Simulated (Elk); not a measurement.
**Fe: density-of-states calculation**

Fe (Im-3m, 2 atoms in the cell), computed with DFT, PBE, all-electron APW+lo, core hole, Dirac cores, scalar-relativistic bands, spin-polarised (Elk 11.2.3 (patched build)).

The structure was built on a prototype by a generator; it need not be a known phase. It belongs to a series of runs on one base structure; here: hole of 0.5 electron in 2p3/2 of atom 1 (Fe).

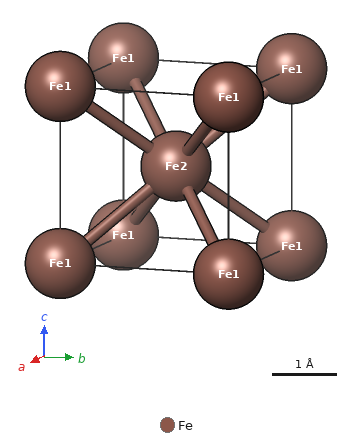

Figure 1. The structure (ball-and-stick view of the cell of the calculation, seen slightly off an axis; atoms are numbered from 1 in the order of the input). Near neighbours in the crystal (not all of them lie inside the picture): Fe has 8 Fe at 2.45 Å.

Input file (elk.in)
```
tasks
  0
  10

xctype
  20

rgkmax
  7.0

gmaxvr
  12.0

lmaxapw
  8

lmaxo
  6

lmaxi
  3

nrmtscf
  1.5

nempty
  12

epspot
  1e-06

epsengy
  1e-05

maxscl
  120

lradstp
  4

swidth
  0.003

reducebf
  0.5

spinpol
  .true.

sppath
  './'

avec
  5.35286068681 0.00000000000 0.00000000000
  0.00000000000 5.35286068681 0.00000000000
  0.00000000000 0.00000000000 5.35286068681

atoms
  2
  'Fe_h1.in'
  1
  0.000000000000 0.000000000000 0.000000000000   0.000 0.000 -0.500
  'Fe.in'
  1
  0.500000000000 0.500000000000 0.500000000000   0.000 0.000 -0.500

ngridk
  9 9 9

wplot
  150 100 1
  -0.45 0.75
```

Machine: 1 thread of Arm Neoverse V1, 24 GiB of memory available, shared host.

Command:
```bash
OMP_NUM_THREADS=1 elk
```

Standard output
```
┌─────────────────────────────────┐
│ Elk code version 11.2.3 started │
└─────────────────────────────────┘

Info(readinput): the functional depends on the density's gradient
 twice the muffin-tin radial points are taken where nrmtscf is not given

┌──────────────────┐
│ Current task : 0 │
└──────────────────┘

┌───────────────────┐
│ Current task : 10 │
└───────────────────┘

Info(writedos):
 Total density of states written to TDOS.OUT

 Partial density of states written to PDOS_Sss_Aaaaa.OUT
 for all species and atoms

 Spin-quantisation axis :    0.000000000       0.000000000       1.000000000

 Eigenvalues of a random matrix symmetrised with the site
 symmetries in the Yₗₘ basis written to ELMIREP.OUT for all
 species and atoms. Degenerate eigenvalues correspond to
 irreducible representations of each site symmetry group

 Interstitial density of states written to IDOS.OUT

 Fermi energy is at zero in plots

 DOS units are states/Hartree/unit cell

┌──────────────────┐
│ Elk code stopped │
└──────────────────┘
```

INFO.OUT (set-up, first and last loops)
```
┌─────────────────────────┐
│ Elk code version 11.2.3 │
└─────────────────────────┘

All units are atomic (Hartree, Bohr, etc.)

┌─────────────────────────────────────────────────┐
│ Ground-state run starting from atomic densities │
└─────────────────────────────────────────────────┘

Lattice vectors :
   5.352860687       0.000000000       0.000000000
   0.000000000       5.352860687       0.000000000
   0.000000000       0.000000000       5.352860687

Reciprocal lattice vectors :
   1.173799520       0.000000000       0.000000000
   0.000000000       1.173799520       0.000000000
   0.000000000       0.000000000       1.173799520

Unit cell volume      :    153.3761464
Brillouin zone volume :    1.617267217

Muffin-tin inner radius fraction :   0.1000000000E-01

Nuclei treated as point charges

Species : 1 (Fe_h1)
 parameters loaded from : Fe_h1.in
 name : iron
 nuclear charge    :   -26.00000000
 electronic charge :    26.00000000
 atomic mass :    101799.2075
 muffin-tin radius :    2.200000000
 number of radial points in muffin-tin :    749
 inner part over the whole radius :   0.9188483670E-02
 number on inner part of muffin-tin    :    529
 approximate nuclear radius :   0.7160107270E-04
 number of mesh points to nuclear radius :    264
 atomic positions (lattice), magnetic fields (Cartesian) :
  1 :   0.00000000  0.00000000  0.00000000    0.00000000  0.00000000 -0.50000000

Species : 2 (Fe)
 parameters loaded from : Fe.in
 name : iron
 nuclear charge    :   -26.00000000
 electronic charge :    26.00000000
 atomic mass :    101799.2075
 muffin-tin radius :    2.200000000
 number of radial points in muffin-tin :    749
 inner part over the whole radius :   0.9188483670E-02
 number on inner part of muffin-tin    :    529
 approximate nuclear radius :   0.7160107270E-04
 number of mesh points to nuclear radius :    264
 atomic positions (lattice), magnetic fields (Cartesian) :
  1 :   0.50000000  0.50000000  0.50000000    0.00000000  0.00000000 -0.50000000

Total number of atoms per unit cell :    2
Total muffin-tin volume :    89.20447620
 ratio of muffin-tin to unit cell volume :   0.5816059296

Spin treatment :
 spin-polarised
 global magnetic field (Cartesian) :    0.000000000       0.000000000       0.000000000
 collinear magnetisation in z-direction

Number of Bravais lattice symmetries :   48
Number of crystal symmetries         :   48
Crystal has inversion symmetry
Real symmetric eigensolver will be used

k-point grid :      9     9     9
k-point offset :    0.000000000       0.000000000       0.000000000
k-point set is reduced with full crystal symmetry group
Total number of k-points :       35

Muffin-tin radius times maximum |G+k| :    7.000000000
 using average radius
Maximum |G+k| for APW functions       :    3.181818182
Maximum (1/2)|G+k|²                   :    5.061983471
Maximum |G| for potential and density :    12.00000000
Constant for pseudocharge density :    7
 order of it for each species :   14  14
 order of it for pair densities of each species (exact exchange by exxq0 0: 14) :   10  10
Radial integration step length :    4

G-vector grid sizes :     21    21    21
Number of G-vectors :     4457

Maximum angular momentum used for
 APW functions            :    8
 outer part of muffin-tin :    6
 inner part of muffin-tin :    3

Total nuclear charge    :   -52.00000000
Total core charge       :    19.50000000
Total valence charge    :    32.50000000
Total excess charge     :    0.000000000
Total electronic charge :    52.00000000

Effective Wigner radius, rₛ :   0.8896556809

Number of empty states         :     24
Total number of valence states :     82
Total number of core states    :     20

Third-order local-orbitals added for an l without core states : T
Total number of local-orbitals :     46

Exchange-correlation functional :     20     0     0
 Perdew-Burke-Ernzerhof, Phys. Rev. Lett. 77, 3865 (1996)
 gradient requirement :    1
 generalised gradient approximation (GGA)

Smearing type :    3
 Fermi-Dirac
Smearing width :   0.3000000000E-02
Effective electronic temperature (K) :    947.3250744

Mixing type :    3
 Broyden mixing, J. Phys. A: Math. Gen. 17, L317 (1984)

Kohn-Sham potential initialised from atomic data

┌──────────────────────────────┐
│ Self-consistent loop started │
└──────────────────────────────┘

┌─────────────────┐
│ Loop number : 1 │
└─────────────────┘

Energies :
 Fermi                       :     0.24338602165587
 sum of occupied eigenvalues :     -1471.5724360209
 electron kinetic            :      2564.2333729945
 core electron kinetic       :      2276.8071638834
 Coulomb                     :     -4986.4937845618
 Coulomb potential           :     -3891.9416954835
 nuclear-nuclear             :     -459.59010513258
 electron-nuclear            :     -5179.8028900411
 Hartree                     :      652.89921061192
 Madelung                    :     -3040.5229368200
 xc potential                :     -143.59765724700
 xc effective B-field        :    -0.25156276525771
 external B-field            :      0.0000000000000
 exchange                    :     -108.41856302465
 correlation                 :     -2.4197824591725
 electron entropic           :    -0.59100807439285E-03
 total energy                :     -2533.0993480592
 (external B-field energy excluded from total)

Charges :
 core                        :    19.50000000
 valence                     :    32.50000000
 interstitial                :    2.786869356
 muffin-tins (core leakage)
  species : 1 (Fe_h1)
   atom 1                    :    24.85875510     ( -0.7194176863E-06)
  species : 2 (Fe)
   atom 1                    :    24.35437554     ( -0.7572775935E-06)
 total in muffin-tins        :    49.21313064
 total calculated charge     :    51.99985377
 total charge                :    52.00000000
 error                       :   0.1462266495E-03

Moments :
 interstitial                :  -0.6382958756E-01
 muffin-tins
  species : 1 (Fe_h1)
   atom 1                    :    2.178870292
  species : 2 (Fe)
   atom 1                    :    2.662000705
 total in muffin-tins        :    4.840870997
 total moment                :    4.777041410

┌─────────────────┐
│ Loop number : 2 │
└─────────────────┘

Energies :
 Fermi                       :     0.24401851222855
 sum of occupied eigenvalues :     -1471.5695635136
 electron kinetic            :      2563.8381254585
 core electron kinetic       :      2276.5558334887
 Coulomb                     :     -4986.5827504524
 Coulomb potential           :     -3891.9122494581
 nuclear-nuclear             :     -459.59010513258
 electron-nuclear            :     -5180.0121294242
 Hartree                     :      653.01948410435
 Madelung                    :     -3040.6266257234
 xc potential                :     -143.24635968571
 xc effective B-field        :    -0.25193458827004
 external B-field            :      0.0000000000000
 exchange                    :     -108.42638251985
 correlation                 :     -2.4197242666665
 electron entropic           :    -0.57284263607049E-03
 total energy                :     -2533.5913046230
 (external B-field energy excluded from total)

Charges :
 core                        :    19.50000000
 valence                     :    32.50000000
 interstitial                :    2.782633502
 muffin-tins (core leakage)
  species : 1 (Fe_h1)
   atom 1                    :    24.83106322     ( -0.7194177094E-06)
  species : 2 (Fe)
   atom 1                    :    24.38630328     ( -0.7572775402E-06)
 total in muffin-tins        :    49.21736650
 total calculated charge     :    51.99985342
 total charge                :    52.00000000
 error                       :   0.1465811836E-03

Moments :
 interstitial                :  -0.6583306718E-01
 muffin-tins
  species : 1 (Fe_h1)
   atom 1                    :    2.197018789
  species : 2 (Fe)
   atom 1                    :    2.649818090
 total in muffin-tins        :    4.846836879
 total moment                :    4.781003812

RMS change in Kohn-Sham potential (target) :    4.194746574     (  0.1000000000E-05)
Absolute change in total energy (target)   :   0.4919565638     (  0.1000000000E-04)

[... loops left out ...]

┌──────────────────┐
│ Loop number : 29 │
└──────────────────┘

Energies :
 Fermi                       :     0.33707059459544
 sum of occupied eigenvalues :     -1467.1046324691
 electron kinetic            :      2567.4922063118
 core electron kinetic       :      2276.8117893688
 Coulomb                     :     -4989.1802345196
 Coulomb potential           :     -3890.3798281614
 nuclear-nuclear             :     -459.59010513258
 electron-nuclear            :     -5186.8062877917
 Hartree                     :      657.21615840474
 Madelung                    :     -3043.9903204389
 xc potential                :     -143.96754650533
 xc effective B-field        :    -0.24947306811250
 external B-field            :      0.0000000000000
 exchange                    :     -108.69296273486
 correlation                 :     -2.4187783974821
 electron entropic           :    -0.91313968175227E-03
 total energy                :     -2532.8006824797
 (external B-field energy excluded from total)

Charges :
 core                        :    19.50000000
 valence                     :    32.50000000
 interstitial                :    2.638206607
 muffin-tins (core leakage)
  species : 1 (Fe_h1)
   atom 1                    :    24.74747394     ( -0.7194176650E-06)
  species : 2 (Fe)
   atom 1                    :    24.61431946     ( -0.7572778813E-06)
 total in muffin-tins        :    49.36179339
 total calculated charge     :    51.99984081
 total charge                :    52.00000000
 error                       :   0.1591856276E-03

Moments :
 interstitial                :  -0.9920429228E-01
 muffin-tins
  species : 1 (Fe_h1)
   atom 1                    :    2.099383119
  species : 2 (Fe)
   atom 1                    :    2.669840805
 total in muffin-tins        :    4.769223924
 total moment                :    4.670019632

RMS change in Kohn-Sham potential (target) :   0.2675220540E-06 (  0.1000000000E-05)
Absolute change in total energy (target)   :   0.1119757144E-05 (  0.1000000000E-04)

Convergence targets achieved

┌──────────────────┐
│ Loop number : 30 │
└──────────────────┘

Energies :
 Fermi                       :     0.33707058516811
 sum of occupied eigenvalues :     -1467.1046338095
 electron kinetic            :      2567.4922064127
 core electron kinetic       :      2276.8117889458
 Coulomb                     :     -4989.1802354041
 Coulomb potential           :     -3890.3798279868
 nuclear-nuclear             :     -459.59010513258
 electron-nuclear            :     -5186.8062897833
 Hartree                     :      657.21615951177
 Madelung                    :     -3043.9903214107
 xc potential                :     -143.96754873011
 xc effective B-field        :    -0.24947259684542
 external B-field            :      0.0000000000000
 exchange                    :     -108.69296254793
 correlation                 :     -2.4187784210529
 electron entropic           :    -0.91314821159742E-03
 total energy                :     -2532.8006831087
 (external B-field energy excluded from total)

Charges :
 core                        :    19.50000000
 valence                     :    32.50000000
 interstitial                :    2.638206494
 muffin-tins (core leakage)
  species : 1 (Fe_h1)
   atom 1                    :    24.74747408     ( -0.7194177432E-06)
  species : 2 (Fe)
   atom 1                    :    24.61431942     ( -0.7572779790E-06)
 total in muffin-tins        :    49.36179351
 total calculated charge     :    51.99984081
 total charge                :    52.00000000
 error                       :   0.1591856861E-03

Moments :
 interstitial                :  -0.9920421998E-01
 muffin-tins
  species : 1 (Fe_h1)
   atom 1                    :    2.099386000
  species : 2 (Fe)
   atom 1                    :    2.669834289
 total in muffin-tins        :    4.769220289
 total moment                :    4.670016069

┌──────────────────────────────┐
│ Self-consistent loop stopped │
└──────────────────────────────┘

Wrote STATE.OUT
```

File EVALCORE.OUT
```
Species :    1 (Fe_h1), atom :    1
 n =  1, l =  0, k =  1 :   -257.8004164
 n =  2, l =  0, k =  1 :   -30.12056996
 n =  2, l =  1, k =  1 :   -26.08150924
 n =  2, l =  1, k =  2 :   -25.61390908

Species :    2 (Fe), atom :    1
 n =  1, l =  0, k =  1 :   -256.5586437
 n =  2, l =  0, k =  1 :   -29.51987777
 n =  2, l =  1, k =  1 :   -25.37096173
 n =  2, l =  1, k =  2 :   -24.91224542
```

File LINENGY.OUT
```
Species : 1 (Fe_h1), atom : 1
 APW functions :
  l = 0, energy derivative = 0 :   0.1500000000
  l = 1, energy derivative = 0 :   0.1500000000
  l = 2, energy derivative = 0 :   0.1500000000
  l = 3, energy derivative = 0 :   0.1500000000
  l = 4, energy derivative = 0 :   0.1500000000
  l = 5, energy derivative = 0 :   0.1500000000
  l = 6, energy derivative = 0 :   0.1500000000
  l = 7, energy derivative = 0 :   0.1500000000
  l = 8, energy derivative = 0 :   0.1500000000
 local-orbital functions :
  l.o. = 1, l = 0, energy derivative = 0 :   0.1500000000
  l.o. = 1, l = 0, energy derivative = 1 :   0.1500000000
  l.o. = 2, l = 1, energy derivative = 0 :   0.1500000000
  l.o. = 2, l = 1, energy derivative = 1 :   0.1500000000
  l.o. = 3, l = 2, energy derivative = 0 :   0.1500000000
  l.o. = 3, l = 2, energy derivative = 1 :   0.1500000000
  l.o. = 4, l = 0, energy derivative = 0 :   0.1500000000
  l.o. = 4, l = 0, energy derivative = 0 :   -2.888697213
  l.o. = 5, l = 1, energy derivative = 0 :   0.1500000000
  l.o. = 5, l = 1, energy derivative = 0 :   -1.640939617
  l.o. = 6, l = 2, energy derivative = 0 :   0.1500000000
  l.o. = 6, l = 2, energy derivative = 0 :   0.3317810573
  l.o. = 7, l = 2, energy derivative = 0 :   0.1500000000
  l.o. = 7, l = 2, energy derivative = 1 :   0.1500000000
  l.o. = 7, l = 2, energy derivative = 2 :   0.1500000000

Species : 2 (Fe), atom : 1
 APW functions :
  l = 0, energy derivative = 0 :   0.1500000000
  l = 1, energy derivative = 0 :   0.1500000000
  l = 2, energy derivative = 0 :   0.1500000000
  l = 3, energy derivative = 0 :   0.1500000000
  l = 4, energy derivative = 0 :   0.1500000000
  l = 5, energy derivative = 0 :   0.1500000000
  l = 6, energy derivative = 0 :   0.1500000000
  l = 7, energy derivative = 0 :   0.1500000000
  l = 8, energy derivative = 0 :   0.1500000000
 local-orbital functions :
  l.o. = 1, l = 0, energy derivative = 0 :   0.1500000000
  l.o. = 1, l = 0, energy derivative = 1 :   0.1500000000
  l.o. = 2, l = 1, energy derivative = 0 :   0.1500000000
  l.o. = 2, l = 1, energy derivative = 1 :   0.1500000000
  l.o. = 3, l = 2, energy derivative = 0 :   0.1500000000
  l.o. = 3, l = 2, energy derivative = 1 :   0.1500000000
  l.o. = 4, l = 0, energy derivative = 0 :   0.1500000000
  l.o. = 4, l = 0, energy derivative = 0 :   -2.855518389
  l.o. = 5, l = 1, energy derivative = 0 :   0.1500000000
  l.o. = 5, l = 1, energy derivative = 0 :   -1.608287272
  l.o. = 6, l = 2, energy derivative = 0 :   0.1500000000
  l.o. = 6, l = 2, energy derivative = 0 :   0.3431720913
  l.o. = 7, l = 2, energy derivative = 0 :   0.1500000000
  l.o. = 7, l = 2, energy derivative = 1 :   0.1500000000
  l.o. = 7, l = 2, energy derivative = 2 :   0.1500000000
```

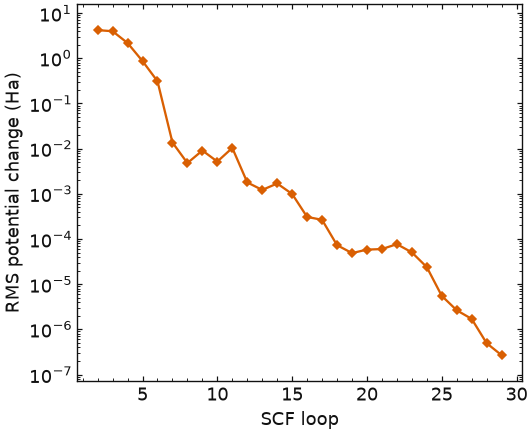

Figure 2. Convergence of the self-consistent field: RMS potential change against the SCF loop. The residual comes down, with one marked jump up, by a factor of about 2, at step 11.

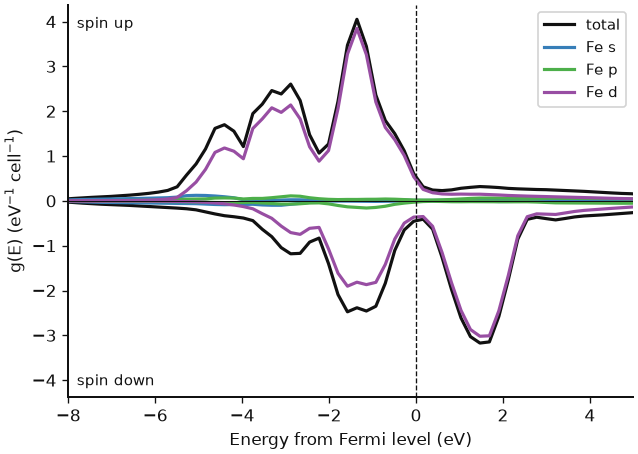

Figure 3. Density of states (resolved by atom and angular momentum inside the muffin-tin spheres), with energies from the Fermi level.

Summary

- outcome: converged
- space group (tolerance 0.01 Å): Im-3m (229)
- total energy: −2532.800683 hartree
- Fermi energy: 0.337071 hartree
- wall time: 74 s
- peak memory: 0.07 GiB

Notes

The electronic state found may not be the lowest one.
